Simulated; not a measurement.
```yaml
atoms:
  - { symbol: C, position_ang: [-0.2771, -0.5775, 0.4331] }
  - { symbol: B, position_ang: [-0.4385, -0.8248, -1.0572] }
  - { symbol: Cu, position_ang: [0.0338, -2.4604, 0.7144] }
  - { symbol: F, position_ang: [-1.6523, -1.0140, -1.6123] }
  - { symbol: H, position_ang: [0.6614, -0.1220, 0.7822] }
  - { symbol: H, position_ang: [-1.1524, -0.2926, 1.0354] }
  - { symbol: H, position_ang: [0.5005, -0.8628, -1.8336] }
```

Geometry: PBE0-D3(BJ)/def2-SVP.

These are results of isolated molecule in a Gaussian basis; Kohn-Sham density functional theory, functional PBE0, not measurements.

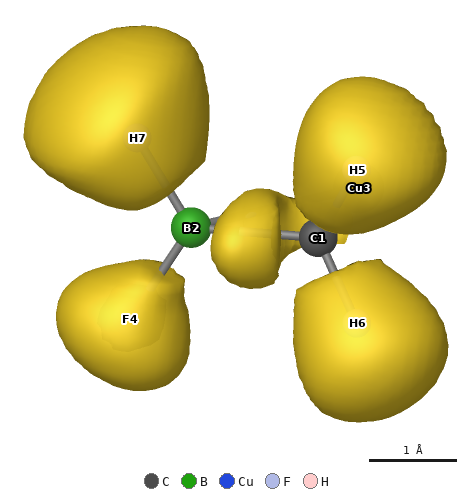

CH$_{3}$BCuF. Isosurface of the electron localisation function at 0.75 (yellow), seen across its widest extent. Only the valence region is drawn (cores and ρ < 0.01 e/Å³ removed).

Describe the localisation domains.

Answer. The surface consists of one region between bonded B–C atoms (shared pairs), three regions around hydrogen nuclei and one region on F in which the atom's valence shell and bonds are merged. Profiles from the grid: B–F (1.35 Å): the ELF peaks at about 0.85 between the atoms, as expected for a polar covalent bond. C–B (1.52 Å): the ELF peaks at about 0.95 between the atoms; a covalent bond.

Timing: the run behind this (7 atoms in its input) took 5.4 s (wall time) on 2 threads of Intel Xeon Platinum 8488C (Sapphire Rapids). Launch command: `dft run input.yaml --threads 2 --pin off --max-ram 4350MiB --events-out events.jsonl --progress --plain --runs-dir runs`. The host was shared, so the time is rough. The program was a development build.
